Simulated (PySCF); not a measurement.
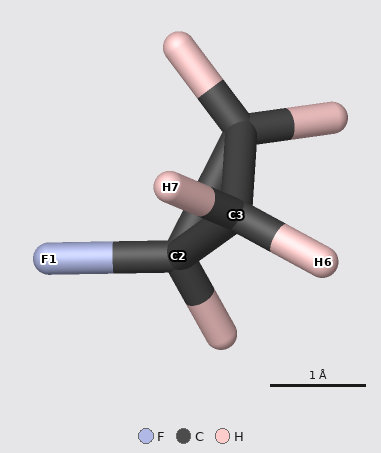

*The structure (stick view, seen at a tilt; atoms are numbered from 1 in the order of the input).*

# Run report: C3H5F, NMR shielding calculation

- system: C3H5F, SMILES FC1CC1
- method: GIAO HF/pcSseg-2 NMR shielding, non-relativistic, gas phase (PySCF 2.14.0)

The geometry comes from this level: PBE0-D3(BJ)/def2-SVP. Figures and captions count atoms from 1; the log counts them from 0 in places.

### Input
```
{"job": {"kind": "nmr", "xc": "HF", "basis": "pcSseg-2", "pop": false}, "charge": 0, "multiplicity": 1}
F      1.064678    -0.991619    -1.264896
C      0.772304    -0.315776    -0.124830
C     -0.593783    -0.467815     0.440050
C     -0.173023     0.827451    -0.216974
H      1.637271    -0.255409     0.544587
H     -0.718259    -0.505357     1.525421
H     -1.278583    -1.106676    -0.123860
H     -0.584469     1.035958    -1.207905
H      0.006594     1.709800     0.402752
```

The first line tells a small driver script what to run in PySCF; the rest is the geometry in Å.

Hardware: 1 CPU thread, shared host.

Run as:
```bash
OMP_NUM_THREADS=1 python <driver script> task.json out
```

### Output
```
final grid: 72088 points
cycle   1  E = -215.9173508013  dE =  8.623e-01  |g| = 5.366e-01  |ddm| = 1.936e+00
cycle   2  E = -215.9714527602  dE = -5.410e-02  |g| = 3.044e-01  |ddm| = 3.861e-01
cycle   3  E = -215.9860859092  dE = -1.463e-02  |g| = 5.688e-02  |ddm| = 1.664e-01
cycle   4  E = -215.9870448523  dE = -9.589e-04  |g| = 1.127e-02  |ddm| = 5.911e-02
cycle   5  E = -215.9870843215  dE = -3.947e-05  |g| = 3.355e-03  |ddm| = 1.354e-02
cycle   6  E = -215.9870883300  dE = -4.009e-06  |g| = 9.503e-04  |ddm| = 4.413e-03
cycle   7  E = -215.9870888025  dE = -4.724e-07  |g| = 2.343e-04  |ddm| = 1.838e-03
cycle   8  E = -215.9870888347  dE = -3.229e-08  |g| = 3.902e-05  |ddm| = 4.821e-04
cycle   9  E = -215.9870888354  dE = -6.395e-10  |g| = 1.289e-05  |ddm| = 5.357e-05
converged SCF energy = -215.9870888354

GIAO shielding tensors (ppm)
atom      isotropic    diamagn.    paramagn.     s11        s22        s33       span
  0 F      441.736     467.077     -25.341    397.076    433.904    494.228     97.152
  1 C      130.991     240.054    -109.063     76.436    102.741    213.796    137.360
  2 C      187.605     247.593     -59.988    157.836    179.083    225.895     68.058
  3 C      187.618     247.614     -59.996    157.894    179.071    225.890     67.996
  4 H       27.580      29.482      -1.902     22.399     26.732     33.610     11.211
  5 H       31.252      30.244       1.008     25.769     26.605     41.382     15.614
  6 H       30.864      30.255       0.609     25.552     27.517     39.522     13.970
  7 H       30.856      30.249       0.608     25.547     27.507     39.514     13.967
  8 H       31.271      30.260       1.012     25.779     26.620     41.415     15.636
```

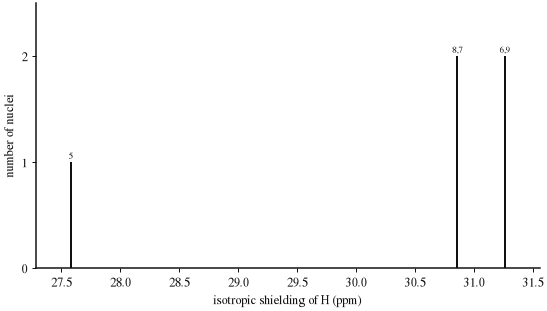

*Isotropic shieldings of the hydrogen nuclei in this fixed geometry, labelled by atom number; shielding grows to the right, so chemical shift grows to the left.*

The least shielded is H5 (27.6 ppm), the most shielded H9 (31.3 ppm).

### Results in brief

- outcome: converged
- total energy: −215.987089 hartree
- HOMO: −11.64 eV
- LUMO: 2.81 eV
- dipole moment: 1.92 D
- isotropic shielding, F: 441.7 ppm
- isotropic shielding, C: 131.0 to 187.6 ppm
- isotropic shielding, H: 27.6 to 31.3 ppm
- wall time: 5 s
- peak memory: 0.72 GiB

Hardware used: one thread of Arm Neoverse V2. The machine was shared with other jobs.
